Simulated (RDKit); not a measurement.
# One shape, several levels: CH6NOPSi (SMILES C=N[SiH](O)P)

Aim: a comparison of 3 runs (MMFF94, UFF, extended Hückel) of CH6NOPSi. Input form: a Python script.

The results are computed with RDKit 2026.09.1.

1 further run of the same task is left out (set aside as unsound or not needed).

## 1. Starting point

CH6NOPSi has 11 atoms, charge 0, and is taken as a singlet. As SMILES, `C=N[SiH](O)P`. Geometry: relaxed at GFN2-xTB. This is one conformer, not always the lowest.

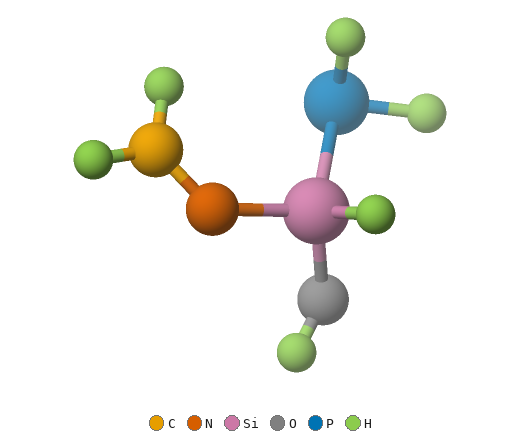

Viewed from a chosen angle; carbon amber, nitrogen orange, silicon pink, oxygen grey, phosphorus blue, hydrogen green.

## 2. The energy at MMFF94 (run 1)

Input file mol.sdf:

```

     RDKit          3D

 11 10  0  0  0  0  0  0  0  0999 V2000
   -1.0524    0.8565    1.5333 C   0  0  0  0  0  0  0  0  0  0  0  0
   -0.3563   -0.1558    1.3224 N   0  0  0  0  0  0  0  0  0  0  0  0
    0.5340   -0.5940   -0.1062 Si  0  0  1  0  0  4  0  0  0  0  0  0
    0.0706   -2.0900   -0.5337 O   0  0  0  0  0  0  0  0  0  0  0  0
   -0.0009    0.6510   -1.8907 P   0  0  0  0  0  0  0  0  0  0  0  0
   -1.2099    1.6612    0.8050 H   0  0  0  0  0  0  0  0  0  0  0  0
   -1.5506    0.9738    2.4920 H   0  0  0  0  0  0  0  0  0  0  0  0
    1.9254   -0.5719    0.3475 H   0  0  0  0  0  0  0  0  0  0  0  0
   -0.1075   -2.7368    0.1449 H   0  0  0  0  0  0  0  0  0  0  0  0
    1.0629    0.2353   -2.6688 H   0  0  0  0  0  0  0  0  0  0  0  0
    0.6848    1.7708   -1.4456 H   0  0  0  0  0  0  0  0  0  0  0  0
  2  1  2  0
  3  2  1  0
  4  3  1  0
  5  3  1  0
  6  1  1  0
  7  1  1  0
  3  8  1  1
  9  4  1  0
 10  5  1  0
 11  5  1  0
M  END
$$$$
```

Input file job.py:

```python
# MMFF94 energy with RDKit
import json
import numpy as np
from rdkit import Chem
from rdkit.Chem import AllChem

mol = Chem.MolFromMolFile("mol.sdf", removeHs=False)
symbols = [a.GetSymbol() for a in mol.GetAtoms()]
start = mol.GetConformer().GetPositions().copy()

props = AllChem.MMFFGetMoleculeProperties(mol, mmffVariant="MMFF94")
ff = AllChem.MMFFGetMoleculeForceField(mol, props)
e = ff.CalcEnergy()
g = np.array(ff.CalcGrad()).reshape(-1, 3)
print(f"MMFF94 energy {e:.5f} kcal/mol, gradient norm {np.linalg.norm(g):.4f} kcal/mol/angstrom")
print("atom  type  charge   gradient")
for i, a in enumerate(symbols):
    print(f"{a:<2}{i + 1:<3} {props.GetMMFFAtomType(i):4d} {props.GetMMFFPartialCharge(i):8.4f}  " + " ".join(f"{c:9.4f}" for c in g[i]))
names = ["Bond", "Angle", "StretchBend", "Oop", "Torsion", "VdW", "Ele"]
terms = []
for name in names:
    for other in names:
        getattr(props, f"SetMMFF{other}Term")(other == name)
    terms.append(AllChem.MMFFGetMoleculeForceField(mol, props).CalcEnergy())
    print(f"{name:<12} {terms[-1]:11.5f} kcal/mol")
json.dump(dict(symbols=symbols, start=start.tolist(), energy=e, gradient=g.tolist(), charges_other=[props.GetMMFFPartialCharge(i) for i in range(len(symbols))], atom_types=[str(props.GetMMFFAtomType(i)) for i in range(len(symbols))], energy_term_names=names, energy_terms=terms), open("results.json", "w"))
```

On the command line:

```bash
$ python job.py
```

The program printed:

```text
MMFF94 energy -61.40182 kcal/mol, gradient norm 111.9043 kcal/mol/angstrom
atom  type  charge   gradient
C 1      3   0.3300    19.2859  -42.5628   14.9046
N 2      9  -0.8500   -37.5445   71.9196    9.6640
Si3     19   1.1334    18.8626  -34.7788  -13.0351
O 4      6  -0.6974     1.2777    9.2465   17.1361
P 5     26  -0.4280     7.6925    5.4998  -16.8124
H 6      5   0.0600     2.0826   -4.7664    1.2005
H 7      5   0.0600     6.0329   -4.0899   -8.6702
H 8      5  -0.2000    -6.4749   -0.4162    6.4030
H 9     21   0.4000     2.4646    5.3917  -17.0686
H 10    71   0.0960    -9.7676    6.1460    9.6380
H 11    71   0.0960    -3.9118  -11.5895   -3.3600
Bond             2.78459 kcal/mol
Angle            7.86217 kcal/mol
StretchBend     -0.86986 kcal/mol
Oop              0.00018 kcal/mol
Torsion          0.93691 kcal/mol
VdW              1.78691 kcal/mol
Ele            -73.90273 kcal/mol
```

Wall time 0.16 s (1 thread of Arm Neoverse V2, shared host).

## 3. The energy at UFF (run 2)

Input file mol.xyz:

```xyz
11

C     -1.052390     0.856460     1.533290
N     -0.356270    -0.155800     1.322370
Si     0.534020    -0.593970    -0.106200
O      0.070560    -2.090020    -0.533680
P     -0.000890     0.650950    -1.890730
H     -1.209920     1.661220     0.804950
H     -1.550620     0.973750     2.492000
H      1.925390    -0.571900     0.347530
H     -0.107530    -2.736840     0.144920
H      1.062880     0.235330    -2.668850
H      0.684780     1.770830    -1.445590
```

Input file job.py:

```python
# UFF energy with RDKit
import json
import numpy as np
from rdkit import Chem
from rdkit.Chem import AllChem
from rdkit.Chem import rdDetermineBonds

mol = Chem.MolFromXYZFile("mol.xyz")
rdDetermineBonds.DetermineBonds(mol, charge=0)
print("perceived SMILES:", Chem.MolToSmiles(Chem.RemoveHs(mol)))
symbols = [a.GetSymbol() for a in mol.GetAtoms()]
start = mol.GetConformer().GetPositions().copy()

ff = AllChem.UFFGetMoleculeForceField(mol)
e = ff.CalcEnergy()
g = np.array(ff.CalcGrad()).reshape(-1, 3)
print(f"UFF energy {e:.5f} kcal/mol, gradient norm {np.linalg.norm(g):.4f} kcal/mol/angstrom")
json.dump(dict(symbols=symbols, start=start.tolist(), energy=e, gradient=g.tolist()), open("results.json", "w"))
```

On the command line:

```bash
$ python job.py
```

The program printed:

```text
perceived SMILES: C=N[Si@@H](O)P
UFF energy 19.02945 kcal/mol, gradient norm 167.4787 kcal/mol/angstrom
```

Run time: 0.16 s. Hardware: 1 thread of Arm Neoverse V2, shared host.

## 4. Energy and one-electron properties at extended Hückel (run 3)

mol.xyz is that of step 3.

Input file job.py:

```python
# eht eht with RDKit
import json
import numpy as np
from rdkit import Chem
from rdkit.Chem import AllChem
from rdkit.Chem import rdDetermineBonds
from rdkit.Chem import rdEHTTools

molecule = Chem.MolFromXYZFile("mol.xyz")
symbols = [a.GetSymbol() for a in molecule.GetAtoms()]
start = molecule.GetConformer().GetPositions().copy()

ok, res = rdEHTTools.RunMol(molecule, keepOverlapAndHamiltonianMatrices=True)
if not ok:
    raise RuntimeError("the extended Hueckel run failed")
eps = np.array(res.GetOrbitalEnergies())
nel = res.numElectrons
homo = (nel + 1) // 2 - 1
print(f"{res.numOrbitals} orbitals, {nel} valence electrons, sum of one-electron energies {res.totalEnergy:.4f} eV")
for i in range(max(0, homo - 3), min(len(eps), homo + 4)):
    print(f"{i + 1:4d} {eps[i]:10.4f} eV", "(HOMO)" if i == homo else "(LUMO)" if i == homo + 1 else "")
q = np.array(res.GetAtomicCharges())
print("Mulliken charges:", " ".join(f"{a}{i + 1}={c:+.3f}" for i, (a, c) in enumerate(zip(symbols, q))))
op = res.GetReducedOverlapPopulationMatrix()
pairs = [(k, i, op[i * (i + 1) // 2 + k]) for i in range(len(symbols)) for k in range(i) if abs(op[i * (i + 1) // 2 + k]) > 0.1]
print("reduced overlap populations above 0.1")
for k, i, p in pairs:
    print(f"  {symbols[k]}{k + 1}-{symbols[i]}{i + 1} {p:7.3f}")
json.dump(dict(symbols=symbols, start=start.tolist(), energy=res.totalEnergy * 23.060548, homo=eps[homo], lumo=eps[homo + 1] if homo + 1 < len(eps) else None, orbital_energies=eps.round(4).tolist(), charges_mulliken=q.tolist(), bond_orders=[[k + 1, i + 1, round(p, 4)] for k, i, p in pairs], nel=nel), open("results.json", "w"))
```

On the command line:

```bash
$ python job.py
```

The program printed:

```text
!!! Warning !!! Distance between atoms 9 and 4 (0.954248 A) is suspicious.
26 orbitals, 30 valence electrons, sum of one-electron energies -553.3957 eV
  12   -14.5451 eV
  13   -14.4355 eV
  14   -13.7282 eV
  15   -12.7022 eV (HOMO)
  16    -9.0125 eV (LUMO)
  17     0.5113 eV
  18     3.2302 eV
Mulliken charges: C1=+0.513 N2=-1.050 Si3=+1.634 O4=-1.046 P5=-0.444 H6=+0.012 H7=+0.015 H8=-0.263 H9=+0.426 H10=+0.101 H11=+0.102
reduced overlap populations above 0.1
  C1-N2   1.220
  C1-Si3  -0.100
  N2-Si3   0.581
  Si3-O4   0.470
  Si3-P5   0.811
  C1-H6   0.777
  C1-H7   0.791
  Si3-H8   0.731
  O4-H9   0.617
  P5-H10   0.788
  P5-H11   0.786
```

Run time: 0.16 s. Hardware: 1 thread of Arm Neoverse V2, shared host.

Atomic charges (e):

```csv
atom,Mulliken
C1,+0.513
N2,-1.050
Si3,+1.634
O4,-1.046
P5,-0.444
H6,+0.012
H7,+0.015
H8,-0.263
H9,+0.426
H10,+0.101
H11,+0.102
```

## 5. Overview of the runs

```csv
run,level,task,energy (Eh),largest force (eV/Å),wall time
1,MMFF94,energy,-0.097850,3.543,0.16 s
2,UFF,energy,0.030325,4.098,0.16 s
3,extended Hückel,properties,-20.336916,–,0.16 s
```

## 6. Outcome

| quantity | value |
| --- | --- |
| run 3: sum of orbital energies | -20.33692 Eh |
| run 3: HOMO energy | -12.70 eV |
| run 3: LUMO energy | -9.01 eV |
| run 3: HOMO–LUMO gap | 3.69 eV |

In words: Force-field and semi-empirical energies have zeros of their own, so their totals don't compare. All runs together took 0.48 s, the longest 0.16 s.
